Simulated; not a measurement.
# Simulated STM of Y2CO2 MXene, 3 layers, AB, part 2 of 3

Aim: Tersoff-Hamann images and vacuum spectra of Y2CO2 MXene, 3 layers, AB.

Plane-wave DFT, LDA, built-in PAW (the session's first sound run).

So far. Step 2 (Relaxing the slab): The lattice constant a goes from 3.478 to 3.474 Å.

**3. Band densities for the images**

This step: plane-wave DFT, LDA, built-in PAW; Tersoff-Hamann images.

In the Tersoff-Hamann model the current follows the density of the states between the Fermi level and the bias, at the tip's place. That density is a faint tail, so the mesh is dense, empty bands are added and converged tightly, and narrow windows give the spectrum.

The cell differs from the one that the last finished run ended in (c 74.188 → 37.752 Å).

Contents of input.yaml:

```yaml
crystal:
  lattice:
    - [3.4744115009, 0.0, 0.0]
    - [-1.7372057505, 3.008928623, 0.0]
    - [0.0, 0.0, 37.7519880466]
  atoms:
    - { symbol: O, position: [0.3333333333, 0.6666666667, 0.2251537055] }
    - { symbol: "Y", position: [0.6666666667, 0.3333333333, 0.244529138] }
    - { symbol: C, position: [0.0, 0.0, 0.2898588307] }
    - { symbol: "Y", position: [0.3333333333, 0.6666666667, 0.3351113245] }
    - { symbol: O, position: [0.6666666667, 0.3333333333, 0.3545037998] }
    - { symbol: O, position: [0.6666666667, 0.3333333333, 0.4431553075] }
    - { symbol: "Y", position: [0.0, 0.0, 0.4625333254] }
    - { symbol: C, position: [0.3333333333, 0.6666666667, 0.507796359] }
    - { symbol: "Y", position: [0.6666666667, 0.3333333333, 0.5529535206] }
    - { symbol: O, position: [0.0, 0.0, 0.5724455264] }
    - { symbol: O, position: [0.3333333333, 0.6666666667, 0.6455041561] }
    - { symbol: "Y", position: [0.6666666667, 0.3333333333, 0.665001911] }
    - { symbol: C, position: [0.0, 0.0, 0.7101475007] }
    - { symbol: "Y", position: [0.3333333333, 0.6666666667, 0.7554674719] }
    - { symbol: O, position: [0.6666666667, 0.3333333333, 0.7748462945] }
kpoints:
  mp_grid: { grid: [18, 18, 1] }
hamiltonian:
  xc: lda
scf:
  occupations: { method: fermi_dirac, width: 0.05 }
  convergence: { dr2_threshold: 1.0e-09 }
  n_extra_bands: 24
efield:
  axis: 3
  dipole_correction: true
  ramp_position: 0.97
  ramp_width: 0.06
output:
  band_densities:
    - { e_range: [-1.0, 0] }
    - { e_range: [-1.5, 0] }
    - { e_range: [-2.5, 0] }
    - { e_range: [0, 1.0] }
    - { e_range: [0, 1.5] }
    - { e_range: [0, 2.5] }
    - { e_range: [-3.0, -2.8] }
    - { e_range: [-2.8, -2.6] }
    - { e_range: [-2.6, -2.4] }
    - { e_range: [-2.4, -2.2] }
    - { e_range: [-2.2, -2.0] }
    - { e_range: [-2.0, -1.8] }
    - { e_range: [-1.8, -1.6] }
    - { e_range: [-1.6, -1.4] }
    - { e_range: [-1.4, -1.2] }
    - { e_range: [-1.2, -1.0] }
    - { e_range: [-1.0, -0.8] }
    - { e_range: [-0.8, -0.6] }
    - { e_range: [-0.6, -0.4] }
    - { e_range: [-0.4, -0.2] }
    - { e_range: [-0.2, 0.0] }
    - { e_range: [0.0, 0.2] }
    - { e_range: [0.2, 0.4] }
    - { e_range: [0.4, 0.6] }
    - { e_range: [0.6, 0.8] }
    - { e_range: [0.8, 1.0] }
    - { e_range: [1.0, 1.2] }
    - { e_range: [1.2, 1.4] }
    - { e_range: [1.4, 1.6] }
    - { e_range: [1.6, 1.8] }
    - { e_range: [1.8, 2.0] }
    - { e_range: [2.0, 2.2] }
    - { e_range: [2.2, 2.4] }
    - { e_range: [2.4, 2.6] }
    - { e_range: [2.6, 2.8] }
    - { e_range: [2.8, 3.0] }
  band_residual_tolerance: 0.0001
  dos: { projected: true, e_range: [-5, 4] }
  write_potential: true
  write_density: true
  volumetric_format: npy
```

On the command line:

```console
> dft run input.yaml --threads 4 --pin off --max-ram 6144MiB --backend cpu --events-out ev --progress --plain --runs-dir out
```

Numbers of over 12 decimals in the logs are rounded to 6 here.

Output:

```text
[...]
Crystal: 15 atoms, lattice volume = 394.669 Å³
Basis set: ecut = 420 eV, 7657 PW (Γ)
Bands: 81, of which v1, the nominal top of the filled ones, is band 57 counted from 1 (56 counted from 0)
Symmetry: 6 space group operations
[...]
k-points: 37 of 324 (time reversal used)
[...]
SCF iter   1: F=—  HF=-26544.630462 eV  |F-HF|=—  |Δ(HF+E_count)|=         —  Δρ=9.85e-3  dr2=1.12e0  ethr=1.77e-3  p=-0.000 e·Å  D=-1.67e-4 V/Å  ΔV_dip=0.01 eV  dr2_dipole=9.20e-2  V_vac-E_F(+/−)=5.42/5.41 eV  ⟨swp⟩=7.1  Hψ=12856  notcnv=0  defer=413
efield: sawtooth ramp at fractional position 0.9700 (set: `efield.ramp_position`, or a place that a band, a saddle search or an elastic batch's reference lends), width 0.0600; the density the first Hamiltonian is built on has a dipole p = -0.000 e·Å; the dipole correction subtracts the counter field D = -1.67e-4 V/Å, which shifts the + side's vacuum level by +0.01 eV against the − side's; the planar-averaged density in the ramp window peaks in size at 1.9e-6 e/Å³
[...]
SCF iter   2: F=—  HF=-26544.514169 eV  |F-HF|=—  |Δ(HF+E_count)|=   1.16e-1  Δρ=8.51e-3  dr2=2.19e-1  ethr=9.84e-4  p=0.001 e·Å  D=6.33e-4 V/Å  ΔV_dip=-0.02 eV  dr2_dipole=8.05e-6  V_vac-E_F(+/−)=6.02/6.04 eV  ⟨swp⟩=2.9  Hψ=4729  notcnv=0  defer=574
[...]
SCF iter  15: F=-26544.465864 eV  HF=-26544.465864 eV  |F-HF|=4.29e-10  |Δ(HF+E_count)|=  4.37e-11  Δρ=1.57e-7  dr2=3.12e-10  ethr=1.00e-12  p=0.000 e·Å  D=1.14e-4 V/Å  ΔV_dip=-0.00 eV  dr2_dipole=3.73e-11  V_vac-E_F(+/−)=6.00/6.00 eV  ⟨swp⟩=2.4  Hψ=4025  notcnv=0
SCF 1 converged in 15 iterations: F = -26544.465864 eV  dr2 = 3.12e-10
[...]
SCF converged after 15 iterations
Free energy (F): -26544.465864 eV
[...]
Internal energy: -26544.355347 eV  (E = F + TS)
E sigma→0 (E₀):  -26544.410605 eV
Entropy (-TS):   -0.110517 eV (-7.368 meV/atom)
Fermi energy:    2.418188 eV
Dipole field:    D = 0.000120 V/Å  (p = 0.000261 e·Å, saw-weighted, corrected)
Work function:   Φ+ = 5.9963 eV   Φ− = 6.0009 eV
Levels:          The Fermi level and band energies are counted from a zero that moves with the ramp; work functions are not
[...]
--- Band table (eV; the first three rows and the last of 37) ---
  k-point 0: bands = [... 53 lower, 2.2966, 3.5741, 3.5741, 3.5823, 3.5823, 3.5840, 3.5840, 6.6757, ... 20 higher]
  k-point 1: bands = [... 53 lower, 2.3344, 3.4096, 3.4156, 3.4204, 3.5209, 3.5298, 3.5315, 6.7244, ... 20 higher]
  k-point 2: bands = [... 53 lower, 2.4231, 2.9803, 2.9992, 3.0141, 3.3814, 3.3913, 3.3934, 6.7322, ... 20 higher]
  k-point 36: bands = [... 53 lower, 1.6127, 1.6318, 1.6559, 1.6575, 1.6722, 1.6731, 1.7335, 6.4416, ... 20 higher]
--- Band densities, each state counted as filled ---
  window                                       electrons  max residual (eV)  cut levels
  e_range: [-1, 0]                              9.037037             4.3e-6           0
  e_range: [-1.5, 0]                           11.796296             4.3e-6           0
  e_range: [-2.5, 0]                           26.765432             4.3e-6           0
  e_range: [0, 1]                               5.944444             3.6e-5           0
  e_range: [0, 1.5]                             6.203704             3.6e-5           0
  e_range: [0, 2.5]                             6.203704             3.6e-5           0
  e_range: [-3, -2.8]                           3.493827             2.3e-6           0
  e_range: [-2.8, -2.6]                         3.765432             2.4e-6           0
  e_range: [-2.6, -2.4]                         5.277778             2.4e-6           0
  e_range: [-2.4, -2.2]                         5.432099             2.6e-6           0
  e_range: [-2.2, -2]                           4.629630             2.5e-6           0
  e_range: [-2, -1.8]                           1.759259             2.6e-6           0
  e_range: [-1.8, -1.6]                         0.259259             2.0e-6           0
  e_range: [-1.6, -1.4]                         0.000000                  -           0
  e_range: [-1.4, -1.2]                         0.907407             3.4e-6           0
  e_range: [-1.2, -1]                           1.851852             3.5e-6           0
  e_range: [-1, -0.8]                           1.481481             3.4e-6           0
  e_range: [-0.8, -0.6]                         0.888889             3.4e-6           0
  e_range: [-0.6, -0.4]                         2.098765             3.5e-6           0
  e_range: [-0.4, -0.2]                         2.487654             3.3e-6           0
  e_range: [-0.2, 0]                            2.080247             4.3e-6           0
  e_range: [0, 0.2]                             2.814815             1.5e-5           0
  e_range: [0.2, 0.4]                           1.351852             1.5e-5           0
  e_range: [0.4, 0.6]                           0.703704             1.5e-5           0
  e_range: [0.6, 0.8]                           0.629630             3.6e-5           0
  e_range: [0.8, 1]                             0.444444             3.3e-5           0
  e_range: [1, 1.2]                             0.259259             3.3e-5           0
  e_range: [1.2, 1.4]                           0.000000                  -           0
  e_range: [1.4, 1.6]                           0.000000                  -           0
  e_range: [1.6, 1.8]                           0.000000                  -           0
  e_range: [1.8, 2]                             0.000000                  -           0
  e_range: [2, 2.2]                             0.000000                  -           0
  e_range: [2.2, 2.4]                           0.000000                  -           0
  e_range: [2.4, 2.6]                           0.000000                  -           0
  e_range: [2.6, 2.8]                           0.000000                  -           0
  e_range: [2.8, 3]                             0.000000                  -           0
```

Wall time 51 s (4 threads of Arm Neoverse V2, shared host); peak memory 1.7 GiB; 3.3 min of CPU time.

Reading the cycles: dr2 is the Hartree energy of the density residual (eV), the measure of convergence; HF is the Harris–Foulkes estimate of the energy, which meets the free energy F at convergence.

Numbers from this step:

| Item | Value |
| --- | --- |
| energy at zero smearing | -26544.4106 eV |
| work function, upper face | 5.996 eV |
| dipole along the normal | 2.61e-4 e·Å |
| decay constant at -1 V | 1.369 Å⁻¹ |
| decay constant at -1.5 V | 1.422 Å⁻¹ |
| decay constant at -2.5 V | 1.520 Å⁻¹ |
| decay constant at +1 V | 1.278 Å⁻¹ |
| decay constant at +1.5 V | 1.278 Å⁻¹ |
| decay constant at +2.5 V | 1.278 Å⁻¹ |

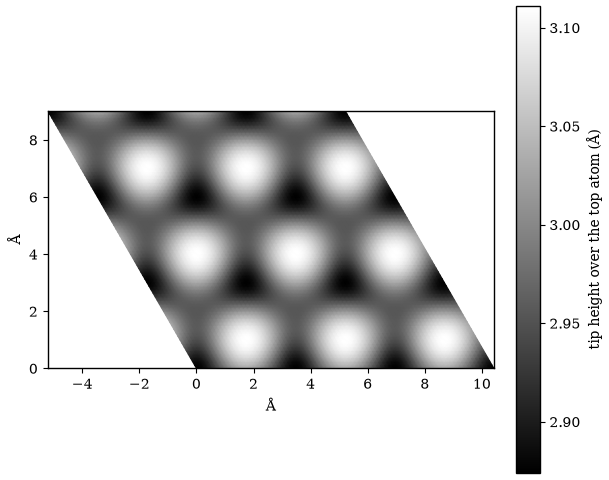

Tip height over the top atom over a1 and a2. Constant current at the density 5.632e-06 e/Å^3, sample bias +1.5 V. The cell is repeated, with its origin at the lower left corner.

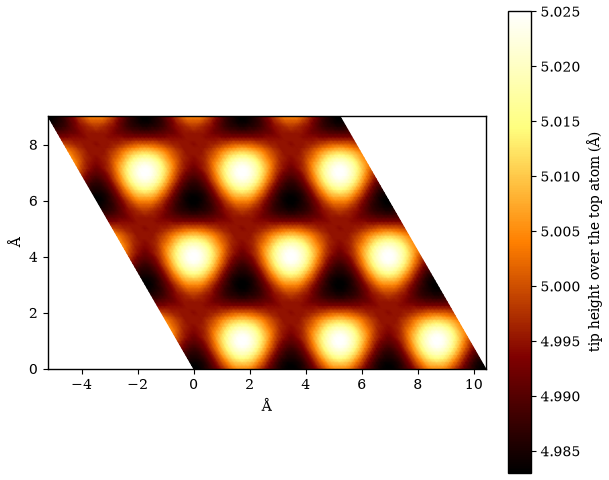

Tip height over the top atom over a1 and a2. Constant current at the density 3.406e-08 e/Å^3, sample bias +1.5 V. The cell is repeated, with its origin at the lower left corner.

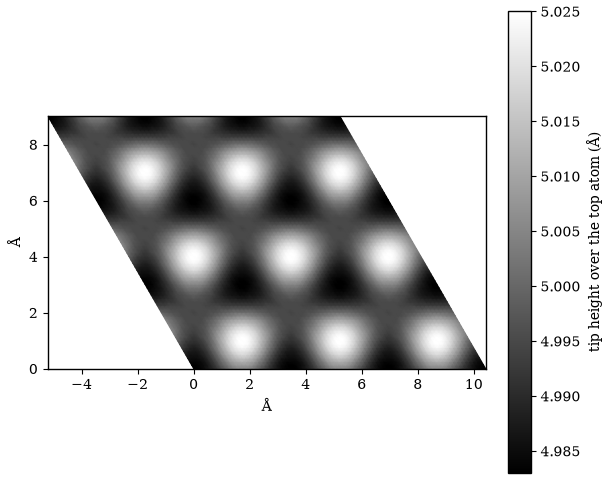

Tip height over the top atom over a1 and a2. Constant current at the density 3.406e-08 e/Å^3, sample bias +2.5 V. The cell is repeated, with its origin at the lower left corner.

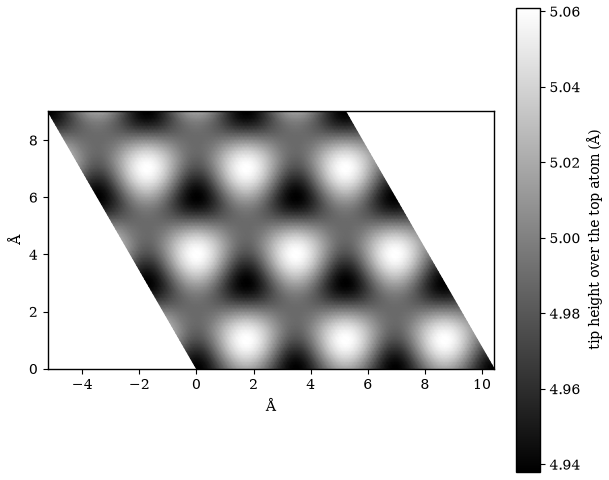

Tip height over the top atom over a1 and a2. Constant current at the density 1.116e-07 e/Å^3, sample bias -2.5 V. The cell is repeated, with its origin at the lower left corner.

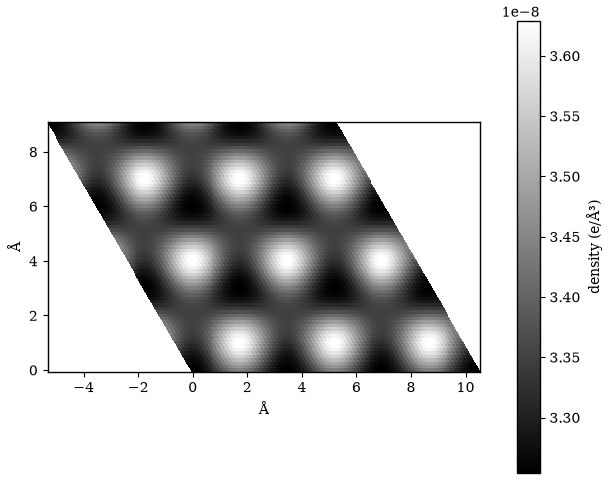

Density over a1 and a2. Constant height 5 Å over the top atom, sample bias +1 V. The cell is repeated, with its origin at the lower left corner.

Table of local density of states 4 A over the top atom by energy, zero at the Fermi level; values in e/(Å³ eV):

```
energy (eV)  mean over the cell  over O (atom 15)  over Y (atom 14)
      -2.90              1.1e-6            1.2e-6            9.6e-7
      -2.30              2.0e-6            2.8e-6            1.7e-6
      -1.70              6.5e-8            1.3e-7            6.5e-8
      -0.90              7.7e-7            1.1e-6            7.1e-7
      -0.30              1.2e-6            1.3e-6            1.1e-6
      -0.10              1.6e-6            1.8e-6            1.5e-6
       0.30              2.4e-7            2.5e-7            2.5e-7
       0.90              5.5e-8            5.5e-8            5.8e-8
       1.70                   0                 0                 0
       2.30                   0                 0                 0
       2.90                   0                 0                 0
```

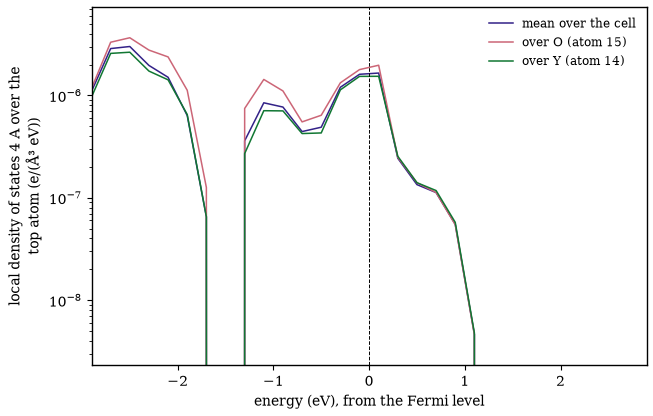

Local density of states 4 A over the top atom against energy.

States from -1 to 0 eV. Planar mean of the window's density against height over the top atom:

```
height over the top atom (Å)  planar mean of the window's density (e/Å³)
                        1.50                                      9.0e-4
                        1.75                                      4.5e-4
                        2.00                                      2.3e-4
                        2.25                                      1.1e-4
                        2.50                                      5.7e-5
                        2.75                                      2.8e-5
                        3.00                                      1.4e-5
                        3.25                                      7.1e-6
                        3.50                                      3.6e-6
                        3.75                                      1.8e-6
                        4.00                                      9.0e-7
                        4.25                                      4.6e-7
                        4.50                                      2.3e-7
                        4.75                                      1.2e-7
                        5.00                                      6.0e-8
                        5.25                                      3.0e-8
                        5.50                                      1.6e-8
                        5.75                                      8.0e-9
                        6.00                                      4.1e-9
                        6.25                                      2.1e-9
                        6.50                                      1.1e-9
                        6.75                                     5.7e-10
```

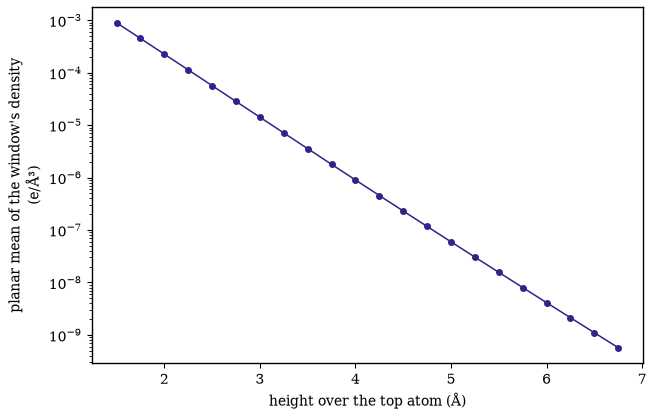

Planar mean of the window's density against height over the top atom.

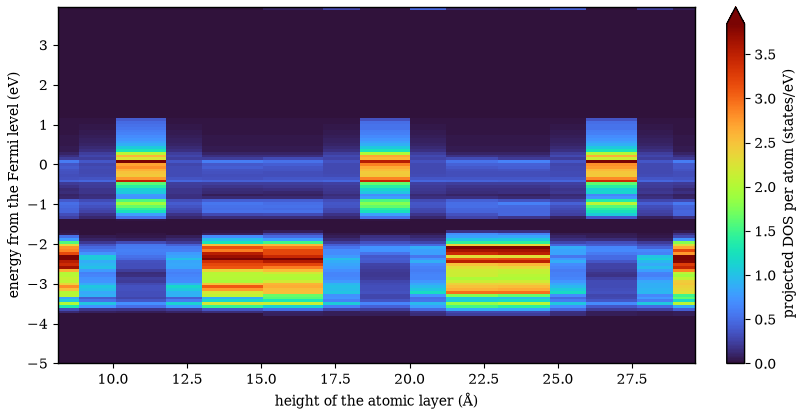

Projected DOS per atom over height of the atomic layer and energy from the Fermi level. Layers: O Y C Y O O Y C Y O O Y C Y O from below.

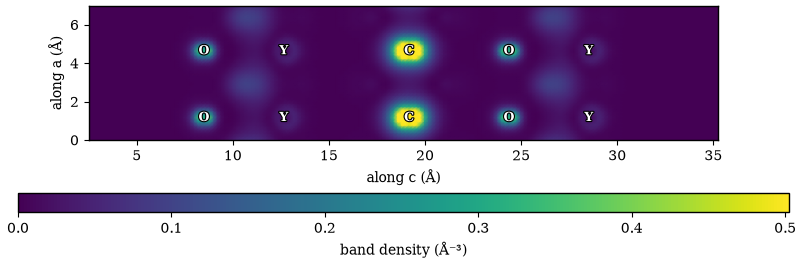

Band density in the ca plane at fractional y = 0.667, with atoms of O and Y and C within 0.2 Å of it. The far vacuum is left out of the map.

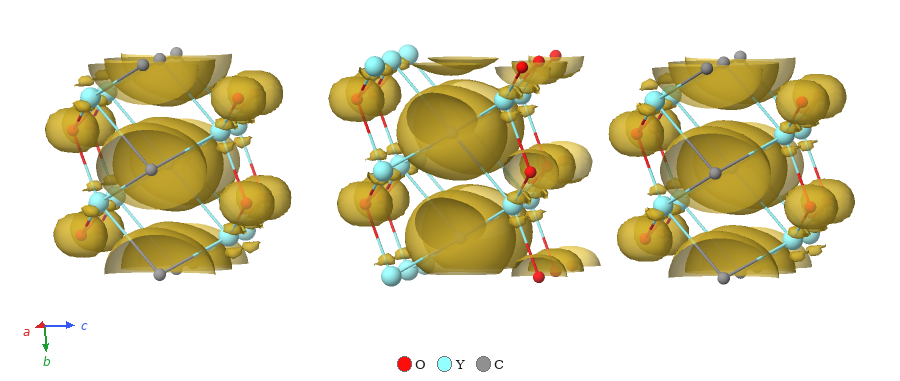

Surface of band density = 0.049 Å⁻³, which holds about 70 % of the integral of its size. 2×2×1 cells are drawn. Bonds to atoms that aren't drawn are left out.

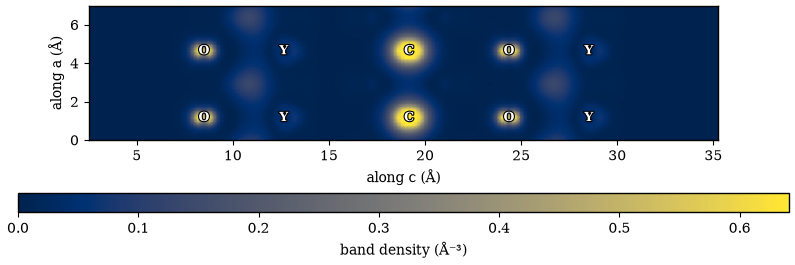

Band density in the ca plane at fractional y = 0.667, with atoms of O and Y and C within 0.2 Å of it. The far vacuum is left out of the map.

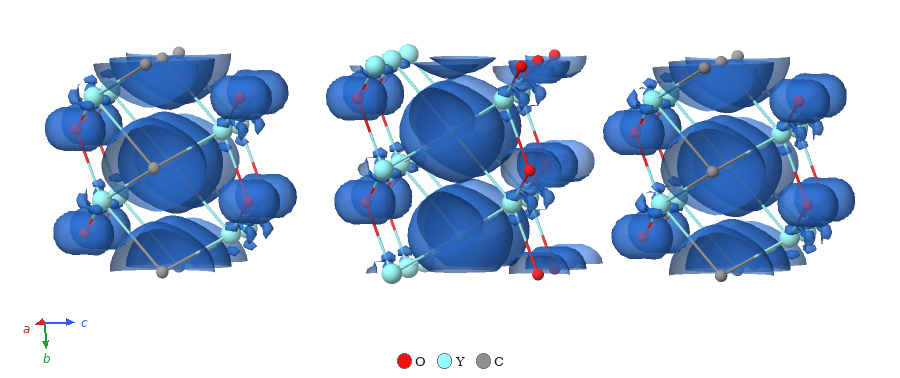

Surface of band density = 0.062 Å⁻³, which holds about 70 % of the integral of its size. 2×2×1 cells are drawn. Bonds to atoms that aren't drawn are left out.

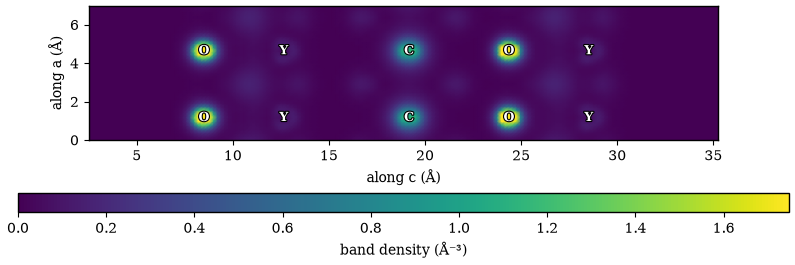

Band density in the ca plane at fractional y = 0.667, with atoms of O and Y and C within 0.2 Å of it. The far vacuum is left out of the map.

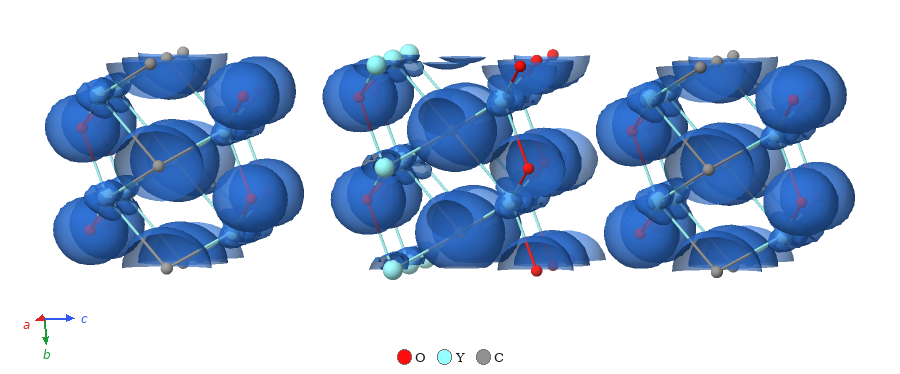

Surface of band density = 0.11 Å⁻³, which holds about 70 % of the integral of its size. 2×2×1 cells are drawn. Bonds to atoms that aren't drawn are left out.

By hand: a state at energy E under a flat barrier decays with κ = 0.512 √(barrier in eV) Å⁻¹. For the window at +1 V the mean barrier is 6.00 − (+0.50) = 5.50 eV, so κ = 1.20 Å⁻¹ for states at the zone centre; the fit gives 1.28 Å⁻¹. It is larger, as for states with momentum along the surface, which decay faster.

Over the biases and setpoints the corrugation runs from 0.043 to 0.43 Å.

(Part 2 of 3 ends here.)

[Logs are printed without paths, hosts, clocks, repeated set-up lines and the standing remarks that a program may print on its own settings, such as how far it seeks lower states.]

[Hosts, paths, dates, database ids (printed as entryN), source tags and the programs' standing remarks are cut or masked in the printed files.]
